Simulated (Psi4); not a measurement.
## Run report: MgBr, property calculation

MgBr, multiplicity 2, SMILES [Mg][Br], computed with M06-2X/pcSseg-1, UKS, sfX2C (Psi4 1.11).

Some settings of this run were made unusual or wrong on purpose. The geometry comes from this level: PBE0-D4/def2-TZVP.

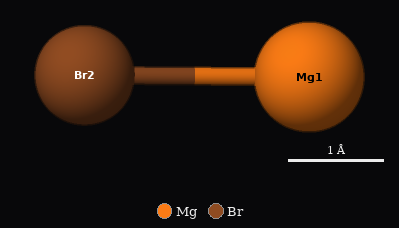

Figure 1. The structure as given in the input (ball-and-stick view, seen at a tilt; atoms are numbered from 1 in the order of the input). Sticks mark near contacts. Bond lengths as drawn: Br–Mg 2.37 Å.

**Outcome**

```tsv
quantity	value
outcome	converged
total energy	−2807.216955 hartree
basis functions	57
⟨S²⟩	0.752
dipole moment	4.09 D
hardware	1 thread of Intel Xeon (Granite Rapids), 16 GiB of memory available, shared host
wall time	2 s
peak memory	0.22 GiB
```

Some settings of this run were drawn to be unusual or wrong (dft_radial_points set to 8; dft_spherical_points set to 6; maxiter set to 60). It converged; results that depend on the unusual settings are not reference values.

**The input (brmg.in)**
```
memory 1600 mb

molecule m {
  0 2
  Mg    -0.994600     0.306400    -0.519100
  Br     1.024100    -0.366500     0.523200
  units angstrom
  no_reorient
  no_com
}

set globals {
  basis pcSseg-1
  reference uks
  scf_type cd
  dft_radial_points 8
  dft_spherical_points 6
  maxiter 60
  relativistic x2c
}

result, w = energy('m06-2x', return_wfn=True)
oeprop(w, 'LOWDIN_CHARGES', 'QUADRUPOLE', title='M06-2X')
print_variables()
```

Launch command:
```bash
psi4 -i brmg.in -o brmg.out -n 1
```

**Output**
```
Psi4 1.11 release

Relativistic analytic gradients are not implemented yet, re-routing to finite differences.

   => Loading Basis Set <=

    Name: PCSSEG-1
    Role: ORBITAL
    Keyword: BASIS

         ---------------------------------------------------------
                                   SCF
                              UKS Reference
                        1 Threads,   1525 MiB Core
         ---------------------------------------------------------

  ==> Geometry <==

    Molecular point group: c1
    Full point group: C1

    Geometry (in Angstrom), charge = 0, multiplicity = 2:

       Center              X                  Y                   Z               Mass
    ------------   -----------------  -----------------  -----------------  -----------------
         MG          -0.994600000000     0.306400000000    -0.519100000000    23.985041697000
         BR           1.024100000000    -0.366500000000     0.523200000000    78.918337600000

  Running in c1 symmetry.

  Rotational constants: A =    364.87443  B =      0.11439  C =      0.11436 [cm^-1]
  Rotational constants: A = 10938660.07981  B =   3429.39392  C =   3428.31911 [MHz]
  Nuclear repulsion =   93.799672923556727

  Charge       = 0
  Multiplicity = 2
  Electrons    = 47
  Nalpha       = 24
  Nbeta        = 23

  ==> Algorithm <==

  SCF Algorithm Type is CD.
  DIIS enabled.
  MOM disabled.
  Fractional occupation disabled.
  Guess Type is SAD.
  Energy threshold   = 1.00e-06
  Density threshold  = 1.00e-06
  Integral threshold = 1.00e-12

  ==> Primary Basis <==

  Basis Set: PCSSEG-1
    Blend: PCSSEG-1
    Number of shells: 23
    Number of basis functions: 57
    Number of Cartesian functions: 60
    Spherical Harmonics?: true
    Max angular momentum: 2

  ==> DFT Potential <==

   => LibXC <=

    Version 7.1.2

   => Composite Functional: M06-2X <=

    Deriv               =              1
    GGA                 =           TRUE
    Meta                =           TRUE

    Exchange Hybrid     =           TRUE
    MP2 Hybrid          =          FALSE

   => Exchange Functionals <=

    1.0000   XC_HYB_MGGA_X_M06_2X

   => Exact (HF) Exchange <=

    0.5400               HF

   => Correlation Functionals <=

    1.0000   XC_MGGA_C_M06_2X

   => LibXC Density Thresholds  <==

    XC_MGGA_C_M06_2X:  1.00E-12
    XC_HYB_MGGA_X_M06_2X:  1.00E-15

   => Molecular Quadrature <=

    Radial Scheme          =       TREUTLER
    Pruning Scheme         =           NONE
    Nuclear Scheme         =       TREUTLER

    Blocking Scheme        =         OCTREE
    BS radius alpha        =              1
    Pruning alpha          =              1
    Radial Points          =              8
    Spherical Points       =              6
    Total Points           =             94
    Total Blocks           =              2
    Max Points             =             48
    Max Functions          =             53
    Weights Tolerance      =       1.00E-15

   => Loading Basis Set <=

    Name: (PCSSEG-1 AUX)
    Role: DECON
    Keyword: BASIS_RELATIVISTIC

  ==> Integral Setup <==

  ==> CDJK: Cholesky-decomposed J/K Matrices <==

    J tasked:                     Yes
    K tasked:                     Yes
    wK tasked:                     No
    Integrals threads:              1
    Memory [MiB]:                1144
    Algorithm:                   Core
    Integral Cache:              NONE
    Schwarz Cutoff:             1E-12
    Cholesky tolerance:      1.00E-04
    No. Cholesky vectors:         272

  Cached 100.0% of DFT collocation blocks in 0.000 [GiB].

 OEINTS: Using relativistic (X2C) overlap, kinetic, and potential integrals.
         ------------------------------------------------------------
         Spin-Free X2C Integrals at the One-Electron Level (SFX2C-1e)
         ------------------------------------------------------------

  ==> X2C Options <==

    Computational Basis: PCSSEG-1
    X2C Basis: (PCSSEG-1 AUX)
    The X2C Hamiltonian will be computed in the X2C Basis

    Comparing only 57 out of 118 elements of H_Dirac

    The 1-norm of |H_X2C - H_Dirac| is: 558.080964653499

    WARNING: The X2C and Dirac Hamiltonians have substatially different eigenvalues!
             This is probably caused by the recontraction of the basis set.

  Minimum eigenvalue in the overlap matrix is 3.0665310349E-02.
  Reciprocal condition number of the overlap matrix is 9.9687071361E-03.
    Using symmetric orthogonalization.

  ==> Pre-Iterations <==

  SCF Guess: Superposition of Atomic Densities via on-the-fly atomic UHF (no occupation information).

   -------------------------
    Irrep   Nso     Nmo
   -------------------------
     A         57      57
   -------------------------
    Total      57      57
   -------------------------

  ==> Iterations <==

                        Total Energy        Delta E     RMS |[F,P]|

   @UKS iter SAD: -2804.72612291856694   -2.80473e+03   0.00000e+00
   @UKS iter   1: -2806.69229519169266   -1.96617e+00   3.48350e-02 ADIIS/DIIS
   @UKS iter   2: -2806.26321835746285    4.29077e-01   3.62383e-02 ADIIS/DIIS
   @UKS iter   3: -2807.19101690811885   -9.27799e-01   3.46415e-03 ADIIS/DIIS
   @UKS iter   4: -2807.21424807300536   -2.32312e-02   1.16577e-03 ADIIS/DIIS
   @UKS iter   5: -2807.21676108980364   -2.51302e-03   3.56916e-04 ADIIS/DIIS
   @UKS iter   6: -2807.21691743793508   -1.56348e-04   1.53616e-04 ADIIS/DIIS
   @UKS iter   7: -2807.21694751633004   -3.00784e-05   6.38424e-05 DIIS
   @UKS iter   8: -2807.21695415057002   -6.63424e-06   2.72213e-05 DIIS
   @UKS iter   9: -2807.21695526460508   -1.11404e-06   7.31402e-06 DIIS
   @UKS iter  10: -2807.21695535702383   -9.24188e-08   3.02494e-06 DIIS
   @UKS iter  11: -2807.21695537002870   -1.30049e-08   6.24472e-07 DIIS
  Energy and wave function converged.

  ==> Post-Iterations <==

   Electrons on quadrature grid:
      Nalpha   =   26.5947679615 ; deviation = 2.595e+00
      Nbeta    =   25.5555695965 ; deviation = 2.556e+00
      Ntotal   =   52.1503375580 ; deviation = 5.150e+00

   WARNING: large deviation in the electron count on grid detected. Check grid size!   @Spin Contamination Metric:   1.597407618E-03
   @S^2 Expected:                7.500000000E-01
   @S^2 Observed:                7.515974076E-01
   @S   Expected:                5.000000000E-01
   @S   Observed:                5.000000000E-01

    Orbital Energies [Eh]
    ---------------------

    Alpha Occupied:

       1A   -491.849033     2A    -66.175172     3A    -58.243301
       4A    -58.242301     5A    -58.242298     6A    -47.293510
       7A     -9.517522     8A     -7.000508     9A     -6.983795
      10A     -6.983794    11A     -3.778271    12A     -3.757606
      13A     -3.443775    14A     -2.107660    15A     -2.095913
      16A     -2.095908    17A     -2.059599    18A     -2.059543
      19A     -2.053764    20A     -0.803884    21A     -0.354431
      22A     -0.294015    23A     -0.293980    24A     -0.222056

    Alpha Virtual:

      25A      0.018793    26A      0.018812    27A      0.093053
      28A      0.128469    29A      0.321297    30A      0.361830
      31A      0.504966    32A      0.658568    33A      0.658609
      34A      0.748477    35A      0.762643    36A      0.765960
      37A      0.765972    38A      1.281873    39A      1.313935
      40A      1.314016    41A      2.029912    42A      2.219102
      43A      3.117924    44A      3.128237    45A      3.128507
      46A      7.141118    47A      7.141272    48A      7.172554
      49A      7.202134    50A      7.202171    51A      7.255448
      52A     40.206972    53A     40.207005    54A     40.241112
      55A    178.280954    56A    178.280996    57A    178.310846

    Beta Occupied:

       1A   -491.848705     2A    -66.175126     3A    -58.242659
       4A    -58.242470     5A    -58.242467     6A    -47.291722
       7A     -9.516649     8A     -6.997600     9A     -6.983595
      10A     -6.983594    11A     -3.774845    12A     -3.757429
      13A     -3.430583    14A     -2.095306    15A     -2.091672
      16A     -2.091668    17A     -2.058261    18A     -2.058204
      19A     -2.053662    20A     -0.804146    21A     -0.353769
      22A     -0.288019    23A     -0.287985

    Beta Virtual:

      24A     -0.179572    25A      0.009800    26A      0.024216
      27A      0.024236    28A      0.100070    29A      0.321740
      30A      0.344781    31A      0.495992    32A      0.664695
      33A      0.664734    34A      0.742185    35A      0.763234
      36A      0.778242    37A      0.778254    38A      1.319561
      39A      1.319645    40A      1.343214    41A      2.028428
      42A      2.288114    43A      3.118490    44A      3.144459
      45A      3.144728    46A      7.140238    47A      7.140392
      48A      7.172806    49A      7.203684    50A      7.203720
      51A      7.256129    52A     40.207070    53A     40.207103
      54A     40.244635    55A    178.280952    56A    178.280994
      57A    178.311899

    Final Occupation by Irrep:
              A
    DOCC [    23 ]
    SOCC [     1 ]
    NA   [    24 ]
    NB   [    23 ]

  @UKS Final Energy: -2807.21695537002870

   => Energetics <=

    Nuclear Repulsion Energy =             93.7996729235567273
    One-Electron Energy =               -4079.7849236506426678
    Two-Electron Energy =                1238.1120585497424145
    DFT Exchange-Correlation Energy =     -59.3437631926851097
    Empirical Dispersion Energy =           0.0000000000000000
    VV10 Nonlocal Energy =                  0.0000000000000000
    Total Energy =                      -2807.2169553700286997

  UHF NO Occupations:
  HONO-2 :   22  A 1.9999082
  HONO-1 :   23  A 1.9993407
  HONO-0 :   24  A 1.0000000
  LUNO+0 :   25  A 0.0006593
  LUNO+1 :   26  A 0.0000918
  LUNO+2 :   27  A 0.0000286
  LUNO+3 :   28  A 0.0000039

Computation Completed

Properties will be evaluated at   0.000000,   0.000000,   0.000000 [a0]

Properties computed using the SCF density matrix

 Multipole Moments:

 ------------------------------------------------------------------------------------
     Multipole            Electronic (a.u.)      Nuclear  (a.u.)        Total (a.u.)
 ------------------------------------------------------------------------------------

 L = 1.  Multiply by 2.5417464519 to convert [e a0] to [Debye]
 Dipole X            :        -46.5521955           45.1801391           -1.3720564
 Dipole Y            :         17.7497688          -17.2923169            0.4574520
 Dipole Z            :        -23.5416515           22.8331828           -0.7084687
 Magnitude           :                                                    1.6105058

 ------------------------------------------------------------------------------------

	total time  =          1 seconds =       0.02 minutes

Properties will be evaluated at   0.000000,   0.000000,   0.000000 [a0]

Properties computed using the M06-2X density matrix

 Multipole Moments:

 ------------------------------------------------------------------------------------
     Multipole            Electronic (a.u.)      Nuclear  (a.u.)        Total (a.u.)
 ------------------------------------------------------------------------------------

 L = 1.  Multiply by 2.5417464519 to convert [e a0] to [Debye]
 Dipole X            :        -46.5521955           45.1801391           -1.3720564
 Dipole Y            :         17.7497688          -17.2923169            0.4574520
 Dipole Z            :        -23.5416515           22.8331828           -0.7084687
 Magnitude           :                                                    1.6105058

 L = 2.  Multiply by 1.3450342976 to convert [e a0^2] to [Debye ang]
 Quadrupole XX       :       -195.4865972          173.4754668          -22.0111304
 Quadrupole XY       :         60.3693574          -59.9709916            0.3983658
 Quadrupole XZ       :        -89.5956964           89.0940733           -0.5016231
 Quadrupole YY       :        -41.9781828           20.8116311          -21.1665516
 Quadrupole YZ       :         30.9835211          -30.7824891            0.2010320
 Quadrupole ZZ       :        -67.0250525           45.7611107          -21.2639418
 Traceless XX        :        -93.9899864           93.4593972           -0.5305891
 Traceless YY        :         59.5184281          -59.2044384            0.3139897
 Traceless ZZ        :         34.4715583          -34.2549588            0.2165995

 ------------------------------------------------------------------------------------
  Lowdin Charges: (a.u.)
   Center  Symbol    Alpha    Beta     Spin     Total
       1    MG     6.21519  5.32689  0.88830  0.45792
       2    BR    17.78481 17.67311  0.11170 -0.45792

  Total alpha = 24.00000, Total beta = 23.00000, Total charge = -0.00000

  Variable Map:
  ----------------------------------------------------------------------------
  "CURRENT ENERGY"              =>   -2807.216955370029
  "CURRENT REFERENCE ENERGY"    =>   -2807.216955370029
  "DD SOLVATION ENERGY"         =>       0.000000000000
  "DFT FUNCTIONAL TOTAL ENERGY" =>   -2807.216955370029
  "DFT TOTAL ENERGY"            =>   -2807.216955370029
  "DFT VV10 ENERGY"             =>       0.000000000000
  "DFT XC ENERGY"               =>     -59.343763192685
  "GRID ELECTRONS ALPHA"        =>      26.594767961533
  "GRID ELECTRONS BETA"         =>      25.555569596514
  "GRID ELECTRONS TOTAL"        =>      52.150337558047
  "NUCLEAR REPULSION ENERGY"    =>      93.799672923557
  "ONE-ELECTRON ENERGY"         =>   -4079.784923650643
  "PCM POLARIZATION ENERGY"     =>       0.000000000000
  "PE ENERGY"                   =>       0.000000000000
  "SCF ITERATION ENERGY"        =>   -2807.216955370029
  "SCF ITERATIONS"              =>      11.000000000000
  "SCF TOTAL ENERGY"            =>   -2807.216955370029
  "TWO-ELECTRON ENERGY"         =>    1238.112058549742
  "XC GRID RADIAL POINTS"       =>       8.000000000000
  "XC GRID SPHERICAL POINTS"    =>       6.000000000000
  "XC GRID TOTAL POINTS"        =>      94.000000000000

  Array Variable Map:
  ----------------------------------------------------------------------------
  "CURRENT DIPOLE"              =>      -1.372056370347 ... -0.708468668940 1 by 3
  "M06-2X DIPOLE"               =>      -1.372056370347 ... -0.708468668940 1 by 3
  "M06-2X QUADRUPOLE"           =>     -22.011130422350 ... -21.263941829708 1 by 6
  "SCF DIPOLE"                  =>      -1.372056370347 ... -0.708468668940 1 by 3
  "SCF TOTAL ENERGIES"          =>   -2804.726122918567 ... -2807.216955370029 1 by 12

    Psi4 run time: 0:00:01.26
```
